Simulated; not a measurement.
# H5N2Si2 (SMILES N/[Si]=N/[SiH3]) (doublet): what the fields show

Input

```
crystal:
  periodic: [false, false, false]
  atoms:
    - {symbol: N, position_ang: [-2.315417, 2.867873, 4.339928]}
    - {symbol: N, position_ang: [-1.887578, 1.180492, 2.114984]}
    - {symbol: Si, position_ang: [-1.224148, 2.009515, 3.339913]}
    - {symbol: Si, position_ang: [-1.712590, 0.153101, 0.747547]}
    - {symbol: H, position_ang: [-3.321902, 2.876173, 4.194481]}
    - {symbol: H, position_ang: [-2.012230, 3.421079, 5.133741]}
    - {symbol: H, position_ang: [-0.604645, 0.580823, -0.163981]}
    - {symbol: H, position_ang: [-2.984167, 0.192630, -0.038799]}
    - {symbol: H, position_ang: [-1.459567, -1.273211, 1.122533]}
basis:
  gaussian:
    orbitals: def2-TZVPD
total_charge: 0
magnetization:
  spin_polarized: true
  initial_magnetization: 1
hamiltonian:
  xc: {name: PBE0}
output:
  forces: true
  orbitals: {seedname: orbitals}
```

Launched as:

```sh
dft run input.yaml --threads 2 --pin off --max-ram 4350MiB --events-out events.jsonl --progress --plain --runs-dir runs
```

Geometry: B3LYP-D3(BJ)/def2-SVP.

These are results of isolated molecule in a Gaussian basis; Kohn-Sham density functional theory, functional PBE0, not measurements.

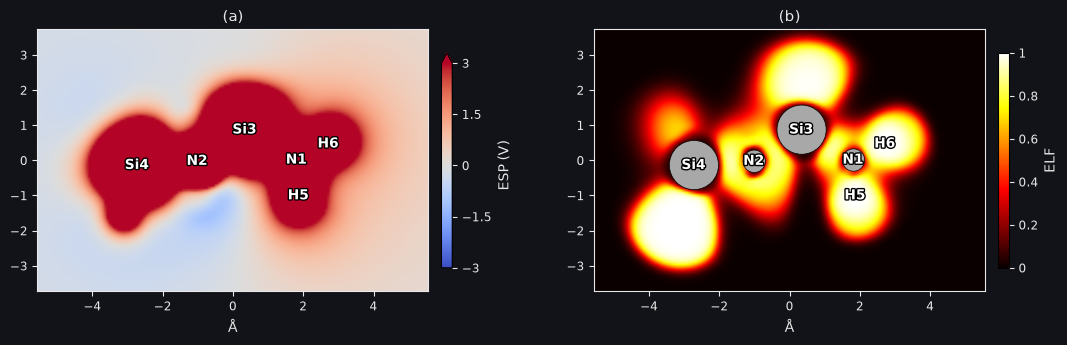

Figure 1. (a) electrostatic potential; (b) electron localisation function on the plane of atoms H5, N1 and H6. Grey discs cover the atomic cores in the ELF map.

Describe what can be read from this map.

The section cuts through N, Si and H sites.
Si–N (1.62 Å): the ELF peaks at about 0.85 between the atoms: a polar covalent bond.
N–H (1.01 Å): the ELF climbs to about 1 towards the hydrogen, as it does in any bond to H (an ordinary covalent bond to hydrogen).
Si–N (1.71 Å): the ELF peaks at about 0.90 between the atoms; a polar covalent bond.
The ELF also peaks beside N2 and Si3, away from the bonds: non-bonding electrons, paired or unpaired.
In this plane, outside the dense part of the molecule, the potential is most negative (−1.1 V) near N2.

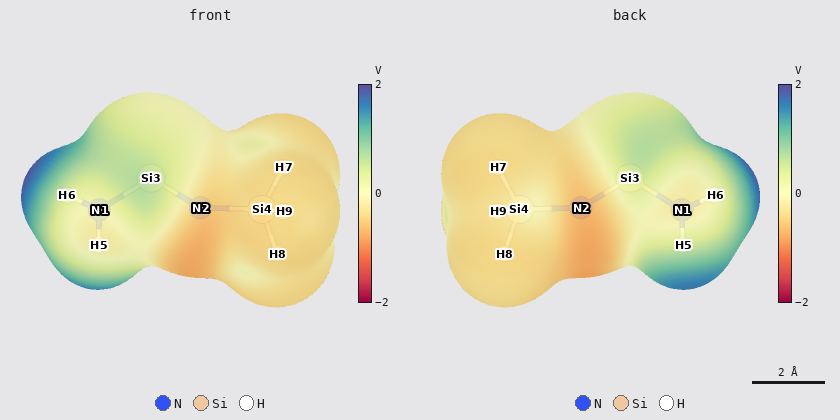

Figure 2. The molecular electrostatic potential painted on the density surface at 0.001 e/bohr³, seen from the front and from behind; the colour scale runs from red (negative) to blue (positive).

Which sites attract a positive test charge, and which a negative one?

A positive charge is drawn to the negative regions and a negative charge to the positive ones. The most negative region (about −0.8 V, or −18 kcal/mol for a unit charge) lies over N2, the most positive (about +1.9 V, or +44 kcal/mol for a unit charge) over H6.

What dipole moment does the calculation give?

Its dipole moment is 3.48 D.

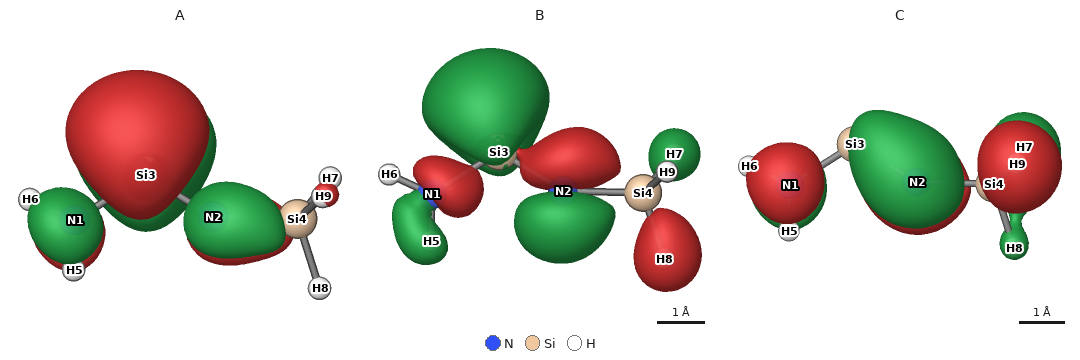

Figure 3. Three frontier orbitals at ±0.08 Å⁻³ᐟ² (green and red are the two phases), in no order.

Which picture is the HOMO−1, the HOMO and the LUMO? All are α orbitals.

C is the HOMO−1 (α) (−7.41 eV). By Hirshfeld shares it lies mainly on N2 (about 45 %), Si3 (about 15 %), N1 (about 15 %), Si4 (about 10 %) and H9 (about 10 %). B is the HOMO (α) (−6.80 eV). Its weight (Hirshfeld) is mainly on Si3 (about 50 %), N2 (about 30 %) and N1 (about 5 %). A is the LUMO (α) (−1.13 eV). By Hirshfeld shares it lies mainly on Si3 (about 70 %), N2 (about 10 %) and N1 (about 10 %).

What is the gap between the highest occupied and lowest empty α orbitals?

5.67 eV between the orbital energies.

The run behind this (9 atoms in its input) took 9.3 s on 2 threads of Arm Neoverse V1. The host was shared, and the program was a development build.
